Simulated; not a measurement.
A series of calculations on CHClOSSi

## 1. Relaxation

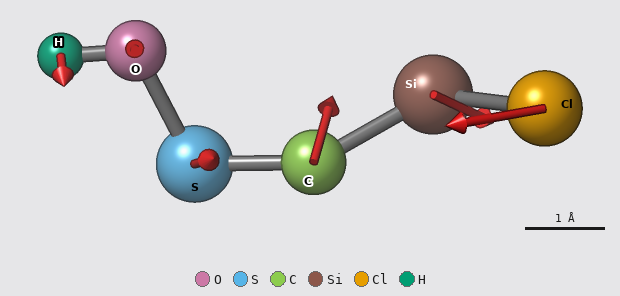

A relaxation of CHClOSSi. The starting structure is drawn; red arrows show the displacements, 3 times their true length. The two geometries are superimposed by the best rigid fit.

The picture is a ball-and-stick view, seen at a tilt.

The run was meant to prepare an end point of a later path (torsion) calculation, from a guessed geometry; whether the relaxed structure still is that end point isn't judged here.

Theory: RKS BHLYP/def2-SVP.

Input file:
```yaml
crystal:
  periodic: [false, false, false]
  atoms:
    - { symbol: O, position_ang: [0.18897, 0.23385, 1.94381] }
    - { symbol: S, position_ang: [-0.1835, -1.10022, 0.90243] }
    - { symbol: C, position_ang: [0.01641, -0.59121, -0.58826] }
    - { symbol: Si, position_ang: [-0.72642, 0.48793, -1.7744] }
    - { symbol: Cl, position_ang: [0.44722, 1.0556, -3.32946] }
    - { symbol: H, position_ang: [0.25731, -0.08594, 2.84588] }
basis:
  gaussian: { orbitals: def2-SVP }
hamiltonian:
  xc: { name: BHLYP }
relax:
  f_tol: 0.015
  max_steps: 40
```

Command:
```bash
dft run input.yaml --threads 1 --pin off --max-ram 2048MiB --backend cpu --events-out ev --progress --plain --runs-dir out
```

What happened in the run?

Over 14 accepted moves (19 points after the start) the energy falls by 8.85 kcal/mol. The largest force component goes from 1.5 to 0.0047 eV/Å. The line search rejected the trial steps at points 9, 11, 14, 15, 18 of the run, counted from 0. Cl5 moves most after the best rigid fit: 0.48 Å. Largest moves by element: Cl 0.48 Å, Si 0.43 Å, C 0.39 Å, S 0.31 Å, H 0.21 Å, O 0.10 Å. Near-neighbour distances that change, for instance: Si4–Cl5 2.029 → 2.108 Å, O1–S2 1.733 → 1.677 Å, S2–C3 1.588 → 1.536 Å, C3–Si4 1.767 → 1.789 Å. Among the angles between lasting bonds that change: S2–C3–Si4 140.6° → 170.2°, C3–Si4–Cl5 116.2° → 97.6°, O1–S2–C3 106.9° → 109.9°.

## 2. Relaxation

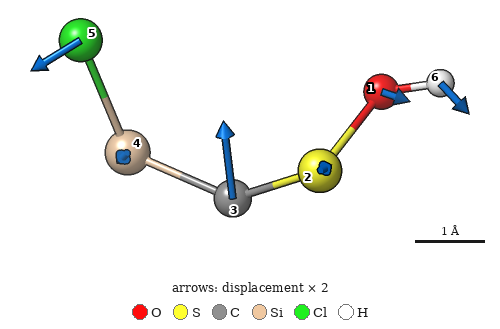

A relaxation of CHClOSSi. The starting structure is drawn; blue arrows show the displacements, 2 times their true length. The two geometries are superimposed by the best rigid fit.

Style: ball-and-stick. Shown face on.

The run was meant to prepare an end point of a later path (torsion) calculation, from a guessed geometry; whether the relaxed structure still is that end point isn't judged here.

Level of theory: RKS BHLYP/def2-SVP. Set-up: no spin polarisation; force threshold 0.015 eV/Å; at most 40 steps.

Which element moves most?

Answer. Carbon: up to 0.61 Å, against 0.43 Å for chlorine.

What did the optimiser do to the structure, and how much energy did it gain?

Answer. The largest move after the best rigid fit is that of C3, 0.61 Å. By element the largest moves are C 0.61 Å, Cl 0.43 Å, H 0.32 Å, O 0.23 Å, Si 0.17 Å, S 0.15 Å. Among the contacts that change: Si4–Cl5 2.029 → 2.107 Å, O1–S2 1.733 → 1.677 Å, S2–C3 1.588 → 1.536 Å, C3–Si4 1.767 → 1.789 Å. Among the angles between lasting bonds that change: S2–C3–Si4 140.6° → 169.7°, C3–Si4–Cl5 116.2° → 97.7°, O1–S2–C3 106.9° → 109.9°. Over 15 accepted moves (17 points after the start) the energy falls by 27.9 kcal/mol. Largest force component: 4.2 eV/Å at the start, 0.014 eV/Å at the end. The line search rejected the trial steps at points 11, 14 of the run, counted from 0. Cost: 79 s on 1 thread of Arm Neoverse V1, with other jobs on the host, peak memory 0.17 GiB.

## 3. Path

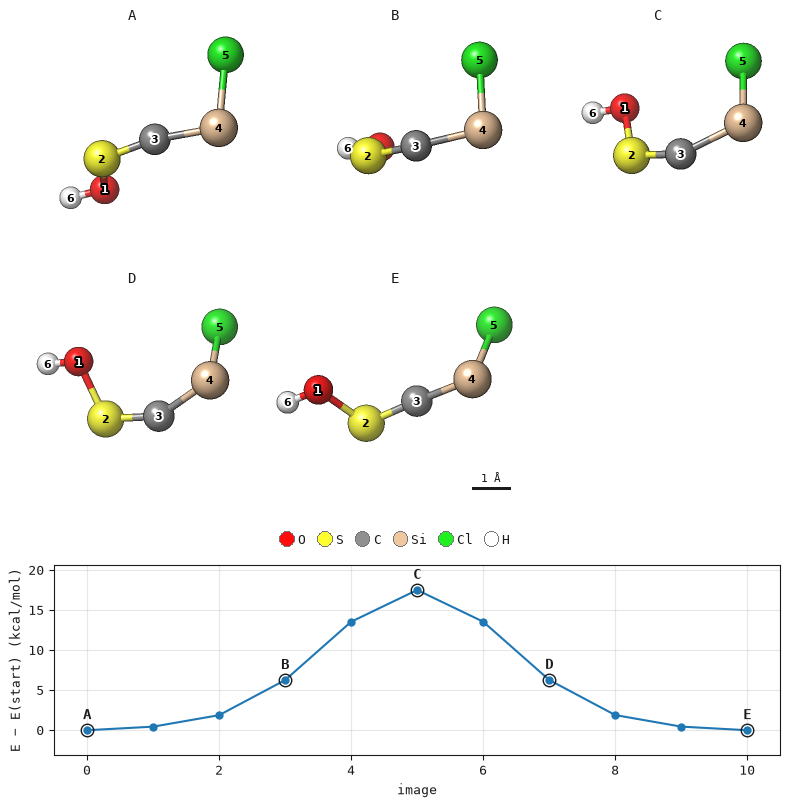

A search for the minimum-energy path of CHClOSSi by the nudged elastic band. Images are numbered from 0 (start) to 10 (end). Frames A to E are images 0, 3, 5, 7, 10. Style: ball-and-stick. Shown from a free direction.

Computed with an electronic-structure code, RKS BHLYP/def2-SVP. Run with 9 movable images; climbing image; force threshold 0.03 eV/Å; iteration limit 38; starting path by image-dependent pair potential.

Question: Read off the barrier and say what moves.

Answer: The two ends have the same energy, and the highest point, image 5, lies 17.5 kcal/mol above the start. The motion is a rotation about the C3–Si4 bond by about 320°, with a turn of about 135° about S2–C3. No bond forms or breaks between the ends. Bond angles that change up to the highest image, for instance: S2–C3–Si4 170.2° → 150.0°, O1–S2–C3 109.9° → 114.8°. The band is converged. At the top, the vibrational analysis gives one imaginary mode (144i cm⁻¹), as a transition state must have.
